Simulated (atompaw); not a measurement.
# Europium: generating and testing a PAW (atompaw) potential

Task: generate the file, and judge it by its logarithmic derivatives, its ghosts and its cutoff.

Method: atompaw 4.2.0.5, PBEsol, scalar-relativistic.

**1. Settings**

The settings as typed:

| Property | Result |
| --- | --- |
| element | europium (Eu, Z = 63) |
| type | PAW |
| frozen core | [Kr] |
| valence charge | 27 |
| reference configuration | 4d10 4f7 5s2 5p6 5d0 6s2 6p0 |
| partial waves | 5s (bound): rc 1.80 bohr; 6s (bound): rc 2.30 bohr; 5p (bound): rc 2.35 bohr; 6p (bound, empty): rc 3.00 bohr; 4d (bound): rc 0.70 bohr; 5d (bound, empty): rc 3.00 bohr; 4f (bound): rc 1.65 bohr; 4f channel at 4.35 Ry: rc 1.65 bohr |
| local potential | bessel scheme, radius 2.10 bohr |
| core correction | smooth core density matched at 2.35 bohr |
| augmentation charge | sinc compensation charge, radius 2.90 bohr; PAW radius 3.00 bohr; waves and projectors: custom rrkj gramschmidtortho |

The nodes and maxima of the atom's own shells, from an earlier all-electron run, set the scale for the radii.

All-electron outer shells of the reference configuration (PBEsol, scalar-relativistic, ld1.x):

```json
{"shell": "4s", "level (eV)": "-346.58", "outermost node (bohr)": "0.29", "outermost maximum (bohr)": "0.53"}
{"shell": "4p", "level (eV)": "-258.03", "outermost node (bohr)": "0.30", "outermost maximum (bohr)": "0.55"}
{"shell": "4d", "level (eV)": "-134.71", "outermost node (bohr)": "0.27", "outermost maximum (bohr)": "0.57"}
{"shell": "5s", "level (eV)": "-44.70", "outermost node (bohr)": "0.67", "outermost maximum (bohr)": "1.23"}
{"shell": "5p", "level (eV)": "-23.79", "outermost node (bohr)": "0.72", "outermost maximum (bohr)": "1.41"}
{"shell": "6s", "level (eV)": "-3.64", "outermost node (bohr)": "1.67", "outermost maximum (bohr)": "3.60"}
{"shell": "4f", "level (eV)": "-2.76", "outermost node (bohr)": "–", "outermost maximum (bohr)": "0.60"}
{"shell": "5d", "level (eV)": "-1.57", "outermost node (bohr)": "0.82", "outermost maximum (bohr)": "2.16"}
{"shell": "6p", "level (eV)": "-1.18", "outermost node (bohr)": "2.02", "outermost maximum (bohr)": "4.86"}
```

**2. Generation**

Contents of Eu.input:

```
Eu 63
GGA-PBESOL scalarrelativistic loggrid 2001 logderivrange -12 5 426
6 6 5 4 0 0
6 1 0
5 2 0
4 3 7
0 0 0
c
c
c
c
v
v
c
c
c
v
v
c
v
v
v
3
3.00 2.90 2.10 2.35
n
n
n
y
4.35
n
custom rrkj gramschmidtortho sinc
bessel
1.80
2.30
2.35
3.00
0.70
3.00
1.65
1.65
PWSCFOUT
UPFDX 0.0125d0 UPFXMIN -7.d0 UPFZMESH 63.d0
END
```

Started as:

```
$ atompaw < Eu.input > Eu.log
```

The output, the file Eu (summary file):

```text
 Completed calculations for Eu (AE)

 Exchange-correlation type: GGA, Perdew-Burke-Ernzerhof modified (PBEsol)

 Radial integration grid is logarithmic 
 r0 =   1.0731559E-04 h =   6.7608823E-03   n =      2001 rmax =   8.0000000E+01

 Scalar relativistic calculation

 AEatom converged in  94 iterations
   nz     =  63.00
   delta  =       4.412645649843E-15

 All Electron Orbital energies:         
  n  l      occupancy      energy
  1  0      2.0000000E+00 -3.5537313E+03
  2  0      2.0000000E+00 -5.8358960E+02
  3  0      2.0000000E+00 -1.2840475E+02
  4  0      2.0000000E+00 -2.5473072E+01
  5  0      2.0000000E+00 -3.2853144E+00
  6  0      2.0000000E+00 -2.6765154E-01
  2  1      6.0000000E+00 -5.2000392E+02
  3  1      6.0000000E+00 -1.0862002E+02
  4  1      6.0000000E+00 -1.8964652E+01
  5  1      6.0000000E+00 -1.7487584E+00
  6  1      0.0000000E+00 -8.6700301E-02
  3  2      1.0000000E+01 -8.2162869E+01
  4  2      1.0000000E+01 -9.9013251E+00
  5  2      0.0000000E+00 -1.1581323E-01
  4  3      7.0000000E+00 -2.0269022E-01

 Total energy
   Total                    :   -21680.60684694800148

 ---
 Completed calculations for Eu (SC)

 Exchange-correlation type: GGA, Perdew-Burke-Ernzerhof modified (PBEsol)

 Radial integration grid is logarithmic 
 r0 =   1.0731559E-04 h =   6.7608823E-03   n =      2001 rmax =   8.0000000E+01

 Scalar relativistic calculation

 SCatom converged in   4 iterations
   nz     =  63.00
   delta  =       9.642897711663E-15

 Valence Electron Orbital energies:         
  n  l      occupancy      energy
   5  0      2.0000000E+00 -3.2853144E+00
   6  0      2.0000000E+00 -2.6765154E-01
   5  1      6.0000000E+00 -1.7487584E+00
   6  1      0.0000000E+00 -8.6700302E-02
   4  2      1.0000000E+01 -9.9013251E+00
   5  2      0.0000000E+00 -1.1581323E-01
   4  3      7.0000000E+00 -2.0269022E-01

 Total energy
   Total                    :   -21680.60684693490839
   Valence                  :    -1110.55616825157153

 PAW parameters: 
       lmax =            3
         rc =    3.0130849334651644     
        irc =         1516
   rc_shape =    2.9129281509840292     
    rc_vloc =    2.1056460640606578     
    rc_core =    2.3621279143784335     
   Vloc: truncated form - Vps(r)=A.sin(qr)/r for r<rc
   Projector type: RRKJ pseudization + Gram-Schmidt ortho.
   Sinc^2 compensation charge shape zeroed at   2.9129E+00

 Number of basis functions     8
 No.   n  nodes  l      Energy         Cp coeff         Occ
  1    5    4    0   -0.3285314E+01  0.1000000E+01  0.2000000E+01
  2    6    5    0   -0.2676515E+00 -0.6376179E+00  0.2000000E+01
  3    5    3    1   -0.1748758E+01  0.1000000E+01  0.6000000E+01
  4    6    4    1   -0.8670030E-01  0.1267750E+01  0.0000000E+00
  5    4    1    2   -0.9901325E+01  0.1000000E+01  0.1000000E+02
  6    5    2    2   -0.1158132E+00  0.1005742E+01  0.0000000E+00
  7    4    0    3   -0.2026902E+00  0.1000000E+01  0.7000000E+01
  8  999    1    3    0.4350000E+01 -0.1805108E+01  0.0000000E+00

 Eigenvalues of overlap operator (in the basis of projectors):
    1        5.60539647E-02
    2        1.08922885E-01
    3        1.15874737E+00
    4        2.64542491E+00
    5        5.10602708E+00
    6        1.31851997E+01
    7        2.43099237E+01
    8        1.41236008E+02

 Orbital leakage outside PAW augmentation regions
   orb  is_core?  %out_of_sphere
   1 0    T           0.00
   2 0    T          -0.00
   3 0    T          -0.00
   4 0    T           0.00
   5 0    F           0.42
   6 0    F          80.14
   2 1    T           0.00
   3 1    T           0.00
   4 1    T           0.00
   5 1    F           2.51
   6 1    F          94.77
   3 2    T           0.00
   4 2    F           0.00
   5 2    F          48.87
   4 3    F           1.46

 Summary of PAW energies
   Total valence energy     :  -1110.55604986213575
   Smooth energy            :    141.92137142388805
   One center               :  -1252.47742128602385
   Smooth kinetic           :    330.21498371204575
   Vloc energy              :   -192.91100726040676
   Smooth exch-corr         :    -43.79721827965424
   One-center xc            :   -432.64141210195322
```

It took 73 s on 1 thread of AMD EPYC 7R43, shared host.

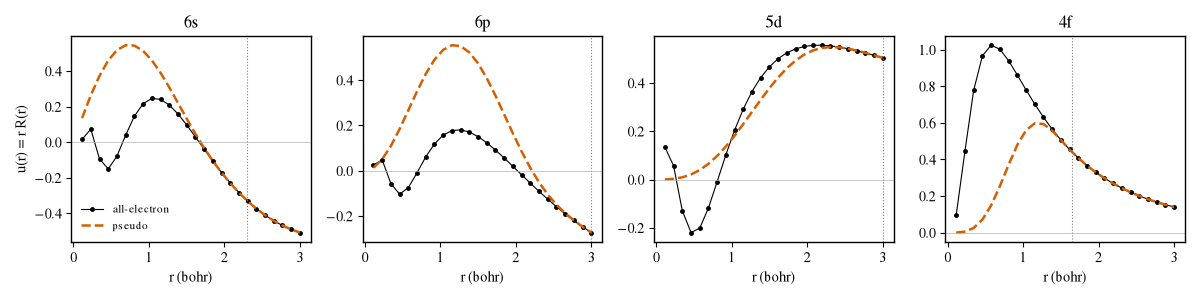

Bound waves of the atom and their pseudo partners (6s, 6p, 5d, 4f), with the matching radii dotted. The curves join 26 sampled radii, too few to resolve the innermost nodes.

**3. Does it scatter like the atom?**

Taken from the files of the generation run. The phase is arctan(r·u′/u) with u = r·R, unwrapped, with energies in Ry. A pole is an energy at which the radial function vanishes at the test radius. The pseudo phase is shifted by a multiple of π to meet the all-electron one at the reference energy. Levels narrower than the energy grid can be missing from the poles. The last column is the largest difference on the grid between −1 and +1 Ry.

| channel | radius (bohr) | reference (Ry) | poles AE | poles PS | window around the reference with phases within 0.05 rad (Ry) | largest difference near zero (rad) |
| --- | --- | --- | --- | --- | --- | --- |
| s | 3.01 | -0.27 | -3.24, 2.35 | -3.24, 2.36 | the whole range | 0.000 |
| p | 3.01 | -0.09 | -1.60, 3.60 | -1.60, 3.84 | the whole range | 0.033 |
| d | 3.01 | -0.12 | 0.65 | 0.74 | below 1.2 | 0.038 |
| f | 3.01 | -0.20 | -0.16, 3.31 | -0.16, 3.33 | below 1.0 | 0.038 |

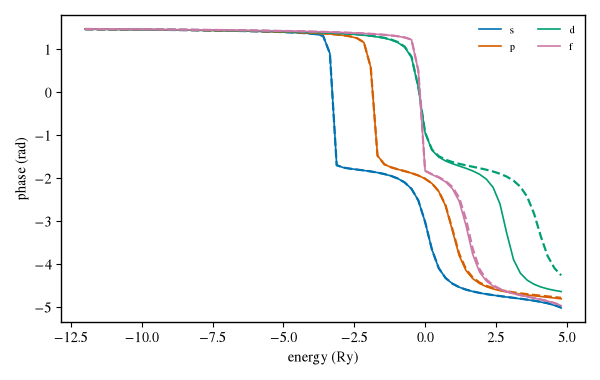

All-electron (solid) and pseudo (dashed) phases against energy.

**4. Cutoff and ghost test in a Bessel basis**

A separate test, outside the generator: the pseudo-atom's Hamiltonian at the reference potential is diagonalised in spherical Bessel functions j_l(qr) that vanish at 20 bohr, with q² up to the cutoff.

All-electron valence levels (Ry): 5s -3.2853, 6s -0.2677, 5p -1.7488, 6p -0.0867, 4d -9.9013, 5d -0.1158, 4f -0.2027. The lowest levels of each channel (Ry) by cutoff; the last column sums, over occupied levels, occupation times the distance from the level at 400 Ry. A positive value at high cutoff is not a bound level.

```tsv
cutoff (Ry)	s #1	s #2	p #1	p #2	d #1	d #2	f #1	Σ f·Δε (mRy)
8	-3.2628	-0.2529	-1.7226	-0.0621	-0.1121	0.0510	0.0941	100203.5
18	-3.2850	-0.2675	-1.7484	-0.0863	-0.1158	0.0505	0.0941	99938.4
35	-3.2852	-0.2676	-1.7488	-0.0866	-0.1158	-0.0080	-0.1597	98158.4
55	-3.2853	-0.2677	-1.7488	-0.0866	-4.0216	-0.1158	-0.2018	58806.4
90	-3.2853	-0.2677	-1.7488	-0.0867	-8.1340	-0.1158	-0.2026	17675.9
140	-3.2853	-0.2677	-1.7488	-0.0867	-9.6955	-0.1158	-0.2027	2060.8
230	-3.2853	-0.2677	-1.7488	-0.0867	-9.8991	-0.1158	-0.2027	24.4
400	-3.2853	-0.2677	-1.7488	-0.0867	-9.9016	-0.1158	-0.2027	0.0
```

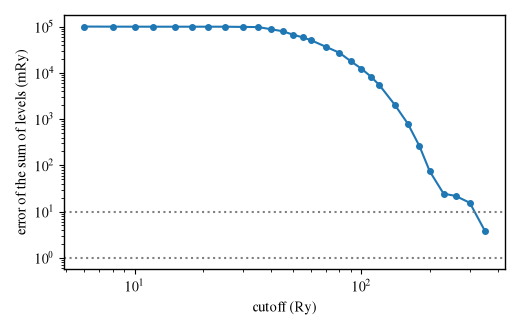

Occupation-weighted error of the valence levels against the cutoff; the dotted lines mark 10 and 1 mRy.

The sum stays within 10 mRy only somewhere over 300 Ry and within 1 mRy only somewhere over 300 Ry. The sum leaves out empty levels, which can need more. Ghost test: no level below the all-electron spectrum of its channel (s, p, d, f tested).

**5. Outcome**

```
                                                quantity                                                      value
               cutoffs for 10 and 1 mRy, occupied levels                                over 300 Ry and over 300 Ry
                                            bound ghosts                                                 none found
largest phase difference near zero energy, channels read                                                  0.038 rad
         lowest eigenvalue of the overlap (Bessel basis)                                                  0.058 (s)
        share of valence orbitals outside the PAW sphere  5s 0 %, 6s 80 %, 5p 3 %, 6p 95 %, 4d 0 %, 5d 49 %, 4f 1 %
                                                UPF file                                                    written
```

It counts as very hard, with over 300 Ry needed at the looser tolerance. The slowest occupied level is 4d: taken alone it needs over 300 Ry to come within 1 mRy, against 55 Ry for 4f. The Bessel-basis test finds no level below the valence levels. Of the channels read, d scatters worst near zero energy, by up to 0.04 rad.
